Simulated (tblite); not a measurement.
# Geometry relaxation of C4H7F2O2S (part 1 of 2)

System: C4H7F2O2S, multiplicity 2.
Method: GFN2-xTB geometry optimisation, gas phase (tblite 0.8.0).

It belongs to a series of runs on one base structure; here: H added to sp2 C.

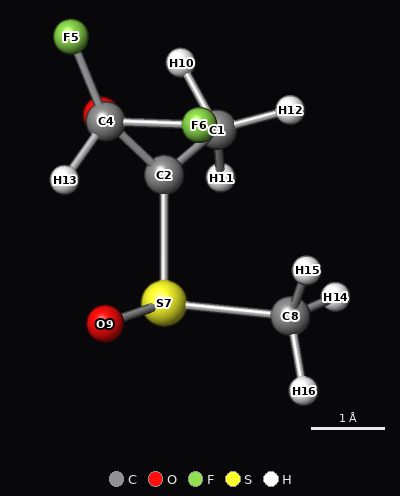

*The structure as given in the input (ball-and-stick view, seen at a tilt; atoms are numbered from 1 in the order of the input).*

Bond lengths as drawn: C–C 1.49 Å, C–F 1.36 to 1.37 Å, C–H 1.08 to 1.11 Å, C–O 1.37 to 1.41 Å, C–S 1.79 to 1.82 Å and O–S 1.50 Å.

Input file:
```
{"job": {"kind": "relax", "xc": "GFN2-xTB", "basis": "xTB"}, "charge": 0, "multiplicity": 2}
C     -0.371500     1.944100     0.062600
C     -0.442900     0.524500    -0.386100
O     -1.686500    -0.052300    -0.312300
C     -1.705700    -1.352000     0.231200
F     -2.962600    -1.574500     0.722400
F     -0.888100    -1.402200     1.318600
S      0.919900    -0.217500    -1.287300
C      2.117200    -0.246500     0.082700
O      0.521300    -1.638600    -1.570800
H     -1.381500     2.397400     0.074400
H      0.248600     2.540800    -0.604300
H      0.025100     2.005700     1.078000
H     -1.473700    -2.146500    -0.467400
H      2.372700     0.770100     0.363200
H      1.689700    -0.780200     0.934900
H      3.010400    -0.763300    -0.251200
```

The first line tells a small driver script what to run in tblite; the rest is the geometry in Å.

Hardware: 1 CPU thread, shared host.

Command:
```bash
OMP_NUM_THREADS=1 python <driver script> task.json out
```

Output:
```
step      E/eV     max force
  0    -894.97773    1.963
  1    -895.07699    0.857
  2    -895.09111    0.324
  3    -895.10007    0.230
  4    -895.10529    0.215
  5    -895.11119    0.248
  6    -895.11526    0.203
  7    -895.11864    0.137
  8    -895.12114    0.141
  9    -895.12393    0.170
 10    -895.12729    0.211
 11    -895.13080    0.159
 12    -895.13379    0.153
 13    -895.13656    0.145
 14    -895.13980    0.189
 15    -895.14383    0.227
 16    -895.14814    0.175
 17    -895.15202    0.144
 18    -895.15552    0.133
 19    -895.15941    0.174
 20    -895.16380    0.162
 21    -895.16757    0.148
 22    -895.17057    0.142
 23    -895.17366    0.150
 24    -895.17697    0.157
 25    -895.17994    0.135
 26    -895.18196    0.080
 27    -895.18307    0.068
 28    -895.18379    0.073
 29    -895.18430    0.050
 30    -895.18470    0.066
 31    -895.18501    0.034
 32    -895.18527    0.034
 33    -895.18540    0.034
 34    -895.18563    0.041
 35    -895.18586    0.043
 36    -895.18621    0.057
 37    -895.18657    0.069
 38    -895.18695    0.068
 39    -895.18737    0.058
 40    -895.18797    0.070
 41    -895.18880    0.082
 42    -895.18969    0.071
 43    -895.19037    0.069
 44    -895.19089    0.065
 45    -895.19148    0.066
 46    -895.19226    0.080
 47    -895.19315    0.077
 48    -895.19393    0.066
 49    -895.19459    0.065
 50    -895.19533    0.075
 51    -895.19627    0.095
 52    -895.19709    0.102
 53    -895.19758    0.087
 54    -895.19822    0.046
 55    -895.19862    0.047
 56    -895.19929    0.056
 57    -895.19988    0.073
 58    -895.20060    0.074
 59    -895.20139    0.095
 60    -895.20251    0.108
 61    -895.20386    0.094
 62    -895.20513    0.089
 63    -895.20593    0.085
 64    -895.20629    0.104
 65    -895.20693    0.067
 66    -895.20756    0.050
 67    -895.20834    0.039
 68    -895.20886    0.042
 69    -895.20921    0.047
 70    -895.20964    0.053
 71    -895.21026    0.046
 72    -895.21076    0.047
 73    -895.21110    0.039
 74    -895.21132    0.031
 75    -895.21150    0.034
 76    -895.21170    0.035
 77    -895.21191    0.042
 78    -895.21207    0.026
 79    -895.21216    0.016
 80    -895.21221    0.014
 81    -895.21225    0.014
 82    -895.21229    0.012
 83    -895.21231    0.010
 84    -895.21232    0.009
```

Trajectory as extended XYZ (Å, eV, eV/Å), 14 of the 85 frames kept, from step=0 to step=84:
```
16
Properties=species:S:1:pos:R:3:forces:R:3 step=0 energy=-894.97773
C    -0.3715    1.9441    0.0626   -0.5000   0.1690  -0.3670
C    -0.4429    0.5245   -0.3861    0.0250   0.2560   0.3620
O    -1.6865   -0.0523   -0.3123    0.2720  -1.2040   0.3650
C    -1.7057   -1.3520    0.2312   -0.7670   1.0720   0.6560
F    -2.9626   -1.5745    0.7224    0.7540   0.2840  -0.4270
F    -0.8881   -1.4022    1.3186   -0.1840  -0.0920  -0.5180
S     0.9199   -0.2175   -1.2873   -1.1960  -1.2910  -0.8690
C     2.1172   -0.2465    0.0827    0.2700  -0.2280   0.8010
O     0.5213   -1.6386   -1.5708    0.4500   1.6160   0.5030
H    -1.3815    2.3974    0.0744    0.4370  -0.3250   0.0070
H     0.2486    2.5408   -0.6043    0.1180  -0.0780   0.0670
H     0.0251    2.0057    1.0780    0.0470   0.0190  -0.0020
H    -1.4737   -2.1465   -0.4674    0.2890  -0.2530  -0.2500
H     2.3727    0.7701    0.3632   -0.0930   0.0000  -0.0800
H     1.6897   -0.7802    0.9349    0.0790   0.0960  -0.1510
H     3.0104   -0.7633   -0.2512    0.0010  -0.0410  -0.0960
16
Properties=species:S:1:pos:R:3:forces:R:3 step=6 energy=-895.11526
C    -0.3806    1.9454    0.0468   -0.0160   0.0700   0.0440
C    -0.4389    0.5197   -0.3435    0.0530   0.0500   0.0620
O    -1.6714   -0.0817   -0.2966    0.0180  -0.0220   0.0280
C    -1.7073   -1.3438    0.2338   -0.0340   0.0360  -0.0220
F    -2.9525   -1.5367    0.6958    0.0360  -0.0420  -0.0280
F    -0.8822   -1.4265    1.3029   -0.0120  -0.0770   0.0410
S     0.8727   -0.2031   -1.2961    0.1630  -0.0720   0.0980
C     2.1220   -0.2521    0.0982   -0.0260   0.0140  -0.0040
O     0.5099   -1.5982   -1.5431   -0.1150   0.0030  -0.0320
H    -1.3792    2.3772    0.0674   -0.0020   0.0120  -0.0810
H     0.2667    2.5260   -0.6067   -0.0200  -0.0640  -0.0640
H     0.0235    2.0150    1.0600    0.0190   0.0910   0.0810
H    -1.4470   -2.1499   -0.4666   -0.0030  -0.0400  -0.0340
H     2.3611    0.7722    0.3581    0.0080  -0.0360   0.0100
H     1.6893   -0.7839    0.9408    0.0330   0.0370  -0.0820
H     3.0062   -0.7706   -0.2627   -0.1010   0.0390  -0.0160
16
Properties=species:S:1:pos:R:3:forces:R:3 step=13 energy=-895.13656
C    -0.3763    1.9649    0.0580   -0.0120   0.0030  -0.0690
C    -0.4055    0.5218   -0.2702   -0.0640  -0.0200   0.0510
O    -1.6352   -0.0852   -0.2684   -0.1160   0.0160   0.0860
C    -1.6948   -1.3596    0.2259   -0.0420  -0.0080   0.0330
F    -2.9495   -1.5455    0.6646   -0.0360  -0.0300  -0.0130
F    -0.8925   -1.4883    1.3074    0.0360  -0.0360   0.0350
S     0.8670   -0.1970   -1.2797    0.0470  -0.0090   0.0820
C     2.1199   -0.2537    0.0996   -0.0050  -0.0380  -0.0680
O     0.4501   -1.5768   -1.5332    0.0650   0.0260  -0.0080
H    -1.3804    2.3834    0.0192    0.0190   0.0130   0.0190
H     0.2691    2.4924   -0.6394    0.0500   0.0750   0.0330
H     0.0157    2.1011    1.0724   -0.0540   0.0770  -0.0850
H    -1.4399   -2.1578   -0.4849    0.0010  -0.0020  -0.0750
H     2.3624    0.7699    0.3635    0.0030  -0.0820  -0.0190
H     1.6927   -0.7894    0.9416    0.0580   0.0170  -0.0600
H     2.9897   -0.7713   -0.2878    0.0500  -0.0020   0.0570
16
Properties=species:S:1:pos:R:3:forces:R:3 step=19 energy=-895.15941
C    -0.3794    1.9960    0.0429   -0.0290  -0.0280   0.0020
C    -0.3981    0.5238   -0.1736    0.0350   0.0200  -0.0490
O    -1.6362   -0.0784   -0.1759    0.0190   0.1420   0.0360
C    -1.7017   -1.3828    0.2287    0.0220   0.0370   0.0590
F    -2.9624   -1.5956    0.6349   -0.0360  -0.0180   0.0260
F    -0.9092   -1.5791    1.3097   -0.0050  -0.0670   0.0000
S     0.8555   -0.1857   -1.2421   -0.1060   0.0380  -0.0910
C     2.1373   -0.2760    0.0854    0.0240   0.0080   0.0540
O     0.4322   -1.5570   -1.5323    0.0610   0.0350   0.0400
H    -1.3822    2.4075   -0.0390   -0.0470   0.0150  -0.0890
H     0.2886    2.4893   -0.6626   -0.0630  -0.0770  -0.0200
H    -0.0203    2.2350    1.0484   -0.0030  -0.0910   0.0120
H    -1.4420   -2.1380   -0.5287    0.0230   0.0700  -0.0430
H     2.3755    0.7411    0.3595    0.0610   0.1060   0.0250
H     1.7209   -0.8083    0.9275   -0.0080  -0.1280   0.1170
H     3.0137   -0.7829   -0.2940    0.0540  -0.0600  -0.0810
16
Properties=species:S:1:pos:R:3:forces:R:3 step=26 energy=-895.18196
C    -0.4001    2.0133    0.0220    0.0080   0.0470  -0.0250
C    -0.3975    0.5336   -0.1170    0.0040   0.0440   0.0070
O    -1.6409   -0.0476   -0.0427    0.0440  -0.0410   0.0200
C    -1.7069   -1.3822    0.2460   -0.0090  -0.0060  -0.0300
F    -2.9719   -1.6311    0.6152    0.0080  -0.0120   0.0230
F    -0.9249   -1.6867    1.3115   -0.0290   0.0220  -0.0710
S     0.8456   -0.1589   -1.2094   -0.0240  -0.0310   0.0470
C     2.1603   -0.2921    0.0937    0.0160   0.0080   0.0050
O     0.4395   -1.5298   -1.5186   -0.0100  -0.0500  -0.0390
H    -1.3966    2.4236   -0.1309   -0.0350  -0.0470   0.0170
H     0.2821    2.4561   -0.6986    0.0660   0.0260   0.0030
H    -0.0710    2.2998    1.0244   -0.0340   0.0010  -0.0160
H    -1.4364   -2.0522   -0.5864    0.0040   0.0190   0.0540
H     2.4202    0.7202    0.3778    0.0190  -0.0240   0.0690
H     1.7716   -0.8575    0.9336    0.0010   0.0340  -0.0130
H     3.0193   -0.7995   -0.3320   -0.0290   0.0100  -0.0510
16
Properties=species:S:1:pos:R:3:forces:R:3 step=32 energy=-895.18527
C    -0.4029    2.0207    0.0125   -0.0060   0.0090   0.0090
C    -0.3941    0.5384   -0.1004   -0.0080  -0.0030  -0.0030
O    -1.6374   -0.0419   -0.0098   -0.0040  -0.0210  -0.0050
C    -1.7078   -1.3817    0.2477   -0.0010  -0.0010  -0.0090
F    -2.9729   -1.6387    0.6117    0.0140   0.0110   0.0080
F    -0.9272   -1.7119    1.3047    0.0100   0.0120  -0.0040
S     0.8398   -0.1575   -1.1985    0.0230   0.0070   0.0100
C     2.1654   -0.2951    0.0953    0.0000  -0.0040   0.0010
O     0.4361   -1.5281   -1.5164    0.0040  -0.0040   0.0150
H    -1.4035    2.4165   -0.1528   -0.0050  -0.0080  -0.0310
H     0.2916    2.4546   -0.7030    0.0020   0.0150   0.0120
H    -0.0927    2.3235    1.0149   -0.0070   0.0130   0.0200
H    -1.4349   -2.0340   -0.5962   -0.0110   0.0020   0.0090
H     2.4359    0.7094    0.3983   -0.0040  -0.0190  -0.0080
H     1.7837   -0.8648    0.9353    0.0080  -0.0160  -0.0290
H     3.0133   -0.8005   -0.3549   -0.0140   0.0060   0.0060
16
Properties=species:S:1:pos:R:3:forces:R:3 step=39 energy=-895.18737
C    -0.4109    2.0297    0.0115   -0.0130  -0.0040  -0.0220
C    -0.3908    0.5459   -0.0885    0.0150  -0.0270   0.0150
O    -1.6324   -0.0400   -0.0004   -0.0190   0.0280  -0.0120
C    -1.7044   -1.3807    0.2491   -0.0060   0.0250  -0.0100
F    -2.9678   -1.6348    0.6233    0.0200   0.0080   0.0160
F    -0.9146   -1.7190    1.2949    0.0180  -0.0100   0.0170
S     0.8398   -0.1524   -1.1882    0.0380  -0.0140  -0.0130
C     2.1697   -0.3037    0.0936    0.0260  -0.0090   0.0070
O     0.4406   -1.5263   -1.4982   -0.0380   0.0040  -0.0220
H    -1.4105    2.4071   -0.1963   -0.0130   0.0420   0.0190
H     0.2987    2.4664   -0.6868    0.0190  -0.0180  -0.0090
H    -0.1311    2.3501    1.0179   -0.0550  -0.0180   0.0050
H    -1.4441   -2.0274   -0.6022   -0.0040  -0.0130  -0.0010
H     2.4458    0.6934    0.4136   -0.0100  -0.0170   0.0150
H     1.7936   -0.8964    0.9201    0.0040   0.0170  -0.0080
H     3.0109   -0.8028   -0.3748    0.0200   0.0050   0.0020
16
Properties=species:S:1:pos:R:3:forces:R:3 step=45 energy=-895.19148
C    -0.4319    2.0394    0.0054    0.0020  -0.0090   0.0120
C    -0.3841    0.5543   -0.0866   -0.0030   0.0410  -0.0320
O    -1.6264   -0.0341   -0.0209    0.0240   0.0010  -0.0030
C    -1.6970   -1.3689    0.2505    0.0090  -0.0220   0.0270
F    -2.9480   -1.6121    0.6700   -0.0330  -0.0010   0.0160
F    -0.8778   -1.6996    1.2764    0.0190  -0.0020  -0.0070
S     0.8535   -0.1538   -1.1839   -0.0640   0.0120   0.0080
C     2.1861   -0.3247    0.0899   -0.0270  -0.0040  -0.0100
O     0.4363   -1.5251   -1.4837   -0.0240   0.0340  -0.0460
H    -1.4232    2.4111   -0.2558    0.0370  -0.0200  -0.0390
H     0.3167    2.4842   -0.6465   -0.0090  -0.0150   0.0370
H    -0.2318    2.3567    1.0321    0.0160   0.0000  -0.0240
H    -1.4692   -2.0292   -0.5993    0.0020  -0.0200  -0.0100
H     2.4528    0.6610    0.4477    0.0040   0.0150   0.0060
H     1.8075   -0.9479    0.8906    0.0180  -0.0170   0.0430
H     3.0290   -0.8024   -0.3972    0.0290   0.0070   0.0210
```

The GFN2-xTB geometry optimisation behind this (16 atoms in its input) took 0.59 s (wall time) on one thread of Arm Neoverse V1, with a peak memory of 0.18 GiB. The machine was shared with other jobs.
